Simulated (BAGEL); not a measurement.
**C4H11N (tert-butylamine): a chain of runs**

Wanted: a series of 8 runs (RI-MP2/def2-SVP) of C4H11N. 

The results are computed with BAGEL 1.2.2.

## (1) The system as given

The species is C4H11N (16 atoms), meant as a singlet with charge 0. As SMILES, `CC(C)(C)N`. One bond was lengthened or shortened from a relaxed shape.

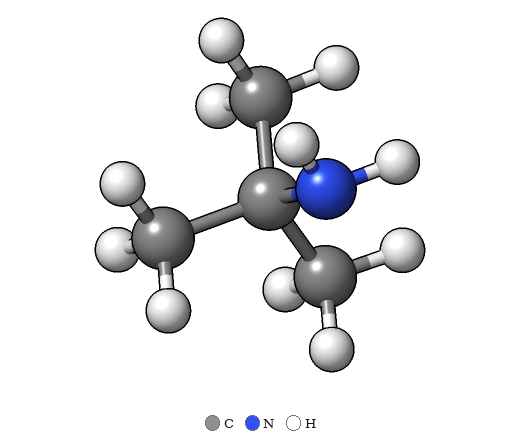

The structure, seen from a chosen angle (carbon grey, nitrogen blue, hydrogen white).

## (2) The energy at RI-MP2/def2-SVP (density fitting with svp-jkfit) (run 1)

Contents of mp2.json:

```json
{ "bagel": [

{
  "title": "molecule",
  "basis": "svp",
  "df_basis": "svp-jkfit",
  "geometry": [
    { "atom": "C", "xyz": [ -0.42978608,  1.14503230, -2.26097794 ] },
    { "atom": "C", "xyz": [ -0.09133613,  0.08527389,  0.39333138 ] },
    { "atom": "C", "xyz": [  2.58413811,  0.59757864,  1.32156485 ] },
    { "atom": "C", "xyz": [ -0.59268047, -2.76159852,  0.37991432 ] },
    { "atom": "N", "xyz": [ -1.82402602,  1.45400252,  2.06006982 ] },
    { "atom": "H", "xyz": [ -0.07300579,  3.17667686, -2.27137143 ] },
    { "atom": "H", "xyz": [ -2.35825159,  0.82793626, -2.93693297 ] },
    { "atom": "H", "xyz": [  0.86108583,  0.23550712, -3.59058924 ] },
    { "atom": "H", "xyz": [  2.84265265, -0.11749372,  3.24473912 ] },
    { "atom": "H", "xyz": [  2.96094950,  2.62563272,  1.33592677 ] },
    { "atom": "H", "xyz": [  3.97686627, -0.32970997,  0.11232910 ] },
    { "atom": "H", "xyz": [ -0.37895245, -3.54791356,  2.27984497 ] },
    { "atom": "H", "xyz": [  0.71368720, -3.76220850, -0.87127335 ] },
    { "atom": "H", "xyz": [ -2.51679961, -3.15938586, -0.26297051 ] },
    { "atom": "H", "xyz": [ -1.69376153,  0.89006100,  3.58292073 ] },
    { "atom": "H", "xyz": [ -3.63608440,  1.14767792,  1.51582869 ] }
  ]
},
{ "title": "hf" },
{ "title": "mp2", "ncore": 5 }

]}
```

Launch:

```console
BAGEL_NUM_THREADS=1 BAGEL mp2.json > mp2.out
```

Output:

```text
* using 1 threads per process

  ===============================================================
  ===============================================================

  *** Geometry ***

  { "atom" : "C", "xyz" : [     -0.429786,      1.145032,     -2.260978 ] },
  { "atom" : "C", "xyz" : [     -0.091336,      0.085274,      0.393331 ] },
  { "atom" : "C", "xyz" : [      2.584138,      0.597579,      1.321565 ] },
[... 12 lines of this table left out ...]
  { "atom" : "H", "xyz" : [     -3.636084,      1.147678,      1.515829 ] },

[... 23 lines left out ...]
    * SCF iteration converged.
[... 1 line left out ...]
    * Permanent dipole moment:
[... 2 lines left out ...]
    * METHOD: HF                                   1.98

  *** RHF ***

  === Nuclear Repulsion ===
   201.4749888409

      * DIIS with orbital gradients will be used.

  === RHF iteration (svp) ===
      0       -212.14857238          0.00000000           0.14
    * SCF iteration converged.

    * Permanent dipole moment:
           (    0.128024,     0.484928,    -0.023264) a.u.

  === DF-MP2 calculation ===

    * freezing 5 orbitals
    * 3-index integral transformation done
    * assembly done

      MP2 correlation energy:   -0.7564176697      0.16

      MP2 total energy:       -212.9049900514

    * METHOD: MP2                                  0.48

  ===============================================================
```

It took 3.3 s on 1 thread of Arm Neoverse V1, shared host; peak memory 0.21 GiB.

## (3) Bond 15-5 at 1.014 A: a single-point energy at RI-MP2/def2-SVP (density fitting with svp-jkfit) (run 2)

Contents of job.json:

```json
{ "bagel" : [

{
  "title" : "molecule",
  "basis" : "svp",
  "df_basis" : "svp-jkfit",
  "angstrom" : false,
  "geometry" : [
    { "atom" : "C", "xyz" : [    -0.45278216,     1.24459441,    -2.52983117 ] },
    { "atom" : "C", "xyz" : [    -0.11433221,     0.18483600,     0.12447815 ] },
    { "atom" : "C", "xyz" : [     2.56114204,     0.69714075,     1.05271162 ] },
    { "atom" : "C", "xyz" : [    -0.61567655,    -2.66203640,     0.11106109 ] },
    { "atom" : "N", "xyz" : [    -1.84702209,     1.55356463,     1.79121659 ] },
    { "atom" : "H", "xyz" : [    -0.09600187,     3.27623897,    -2.54022466 ] },
    { "atom" : "H", "xyz" : [    -2.38124767,     0.92749837,    -3.20578620 ] },
    { "atom" : "H", "xyz" : [     0.83808976,     0.33506923,    -3.85944247 ] },
    { "atom" : "H", "xyz" : [     2.81965657,    -0.01793161,     2.97588590 ] },
    { "atom" : "H", "xyz" : [     2.93795343,     2.72519483,     1.06707354 ] },
    { "atom" : "H", "xyz" : [     3.95387019,    -0.23014785,    -0.15652413 ] },
    { "atom" : "H", "xyz" : [    -0.40194853,    -3.44835145,     2.01099174 ] },
    { "atom" : "H", "xyz" : [     0.69069112,    -3.66264639,    -1.14012657 ] },
    { "atom" : "H", "xyz" : [    -2.53979569,    -3.05982375,    -0.53182373 ] },
    { "atom" : "H", "xyz" : [    -1.69376153,     0.89006100,     3.58292073 ] },
    { "atom" : "H", "xyz" : [    -3.65908047,     1.24724003,     1.24697547 ] }
  ]
},

{
  "title" : "hf"
},

{
  "title" : "mp2",
  "ncore" : 5
}

]}
```

Launch:

```console
BAGEL_NUM_THREADS=1 BAGEL job.json > job.out
```

Output:

```text
* using 1 threads per process

  ===============================================================
  ===============================================================

  *** Geometry ***

  { "atom" : "C", "xyz" : [     -0.452782,      1.244594,     -2.529831 ] },
  { "atom" : "C", "xyz" : [     -0.114332,      0.184836,      0.124478 ] },
  { "atom" : "C", "xyz" : [      2.561142,      0.697141,      1.052712 ] },
[... 12 lines of this table left out ...]
  { "atom" : "H", "xyz" : [     -3.659080,      1.247240,      1.246975 ] },

[... 23 lines left out ...]
    * SCF iteration converged.
[... 1 line left out ...]
    * Permanent dipole moment:
[... 2 lines left out ...]
    * METHOD: HF                                   2.06

  *** RHF ***

  === Nuclear Repulsion ===
   200.5962159478

      * DIIS with orbital gradients will be used.

  === RHF iteration (svp) ===
      0       -212.17406821          0.00000000           0.13
    * SCF iteration converged.

    * Permanent dipole moment:
           (    0.124958,     0.488552,    -0.030453) a.u.

  === DF-MP2 calculation ===

    * freezing 5 orbitals
    * 3-index integral transformation done
    * assembly done

      MP2 correlation energy:   -0.7601790061      0.16

      MP2 total energy:       -212.9342472193

    * METHOD: MP2                                  0.48

  ===============================================================
```

Wall time 3.3 s (1 thread of Arm Neoverse V1, shared host); peak memory 0.21 GiB.

Runs 3 to 7 aren't shown in full; the table further down has their settings and results.

## (4) Bond 15-5 at 2.840 A: the energy at RI-MP2/def2-SVP (density fitting with svp-jkfit) (run 8)

Contents of job.json:

```json
{ "bagel" : [

{
  "title" : "molecule",
  "basis" : "svp",
  "df_basis" : "svp-jkfit",
  "geometry" : [
    { "atom" : "C", "xyz" : [    -0.72864816,     2.43887298,    -5.75482643 ] },
    { "atom" : "C", "xyz" : [    -0.39019821,     1.37911457,    -3.10051712 ] },
    { "atom" : "C", "xyz" : [     2.28527604,     1.89141932,    -2.17228364 ] },
    { "atom" : "C", "xyz" : [    -0.89154255,    -1.46775784,    -3.11393417 ] },
    { "atom" : "N", "xyz" : [    -2.12288809,     2.74784320,    -1.43377867 ] },
    { "atom" : "H", "xyz" : [    -0.37186787,     4.47051753,    -5.76521992 ] },
    { "atom" : "H", "xyz" : [    -2.65711367,     2.12177693,    -6.43078147 ] },
    { "atom" : "H", "xyz" : [     0.56222376,     1.52934779,    -7.08443773 ] },
    { "atom" : "H", "xyz" : [     2.54379057,     1.17634695,    -0.24910937 ] },
    { "atom" : "H", "xyz" : [     2.66208743,     3.91947340,    -2.15792173 ] },
    { "atom" : "H", "xyz" : [     3.67800419,     0.96413071,    -3.38151939 ] },
    { "atom" : "H", "xyz" : [    -0.67781453,    -2.25407288,    -1.21400353 ] },
    { "atom" : "H", "xyz" : [     0.41482512,    -2.46836782,    -4.36512184 ] },
    { "atom" : "H", "xyz" : [    -2.81566169,    -1.86554519,    -3.75681900 ] },
    { "atom" : "H", "xyz" : [    -1.69376153,     0.89006100,     3.58292073 ] },
    { "atom" : "H", "xyz" : [    -3.93494647,     2.44151859,    -1.97801980 ] }
  ]
},

{ "title" : "hf" },

{ "title" : "mp2", "ncore" : 5 }

]}
```

Launch:

```console
BAGEL_NUM_THREADS=1 BAGEL job.json > job.out
```

Output:

```text
* using 1 threads per process

  ===============================================================
  ===============================================================

  *** Geometry ***

  { "atom" : "C", "xyz" : [     -0.728648,      2.438873,     -5.754826 ] },
  { "atom" : "C", "xyz" : [     -0.390198,      1.379115,     -3.100517 ] },
  { "atom" : "C", "xyz" : [      2.285276,      1.891419,     -2.172284 ] },
[... 12 lines of this table left out ...]
  { "atom" : "H", "xyz" : [     -3.934946,      2.441519,     -1.978020 ] },

[... 23 lines left out ...]
    * SCF iteration converged.
[... 1 line left out ...]
    * Permanent dipole moment:
[... 2 lines left out ...]
    * METHOD: HF                                   3.35

  *** RHF ***

  === Nuclear Repulsion ===
   196.0085000554

      * DIIS with orbital gradients will be used.

  === RHF iteration (svp) ===
      0       -211.89028098          0.00000001           0.15
    * SCF iteration converged.

    * Permanent dipole moment:
           (    0.089603,     0.234254,     1.627795) a.u.

  === DF-MP2 calculation ===

    * freezing 5 orbitals
    * 3-index integral transformation done
    * assembly done

      MP2 correlation energy:   -0.8270104510      0.16

      MP2 total energy:       -212.7172914328

    * METHOD: MP2                                  0.52

  ===============================================================
```

It took 4.5 s on 1 thread of Arm Neoverse V1, shared host; peak memory 0.21 GiB.

## (5) Overview of the runs

| run | partner | energy (Eh) | correlation energy (mEh) | wall time |
| --- | --- | --- | --- | --- |
| 1 | bond 15-5 at 0.862 A | -212.904990 | -756.4 | 3.3 s |
| 2 | bond 15-5 at 1.014 A | -212.934247 | -760.2 | 3.3 s |
| 3 | bond 15-5 at 1.166 A | -212.921225 | -764.0 | 3.6 s |
| 4 | bond 15-5 at 1.369 A | -212.882815 | -769.3 | 3.6 s |
| 5 | bond 15-5 at 1.623 A | -212.831993 | -776.5 | 3.9 s |
| 6 | bond 15-5 at 1.927 A | -212.783102 | -786.6 | 3.9 s |
| 7 | bond 15-5 at 2.333 A | -212.741145 | -802.6 | 4.2 s |
| 8 | bond 15-5 at 2.840 A | -212.717291 | -827.0 | 4.5 s |

## (6) Outcome

| quantity | value |
| --- | --- |
| bond 15-5 at 2.840 A: total energy | -212.71729 Eh |
| bond 15-5 at 2.840 A: correlation energy (5 core orbitals frozen) | -827.0 mEh |

What this shows: The lowest energy is that of run 2; the highest lies 5.904 eV above it. In runs 6, 7, 8 a closed-shell determinant meets a far-stretched bond, which it describes badly. All runs together took 30 s, the longest 4.5 s.
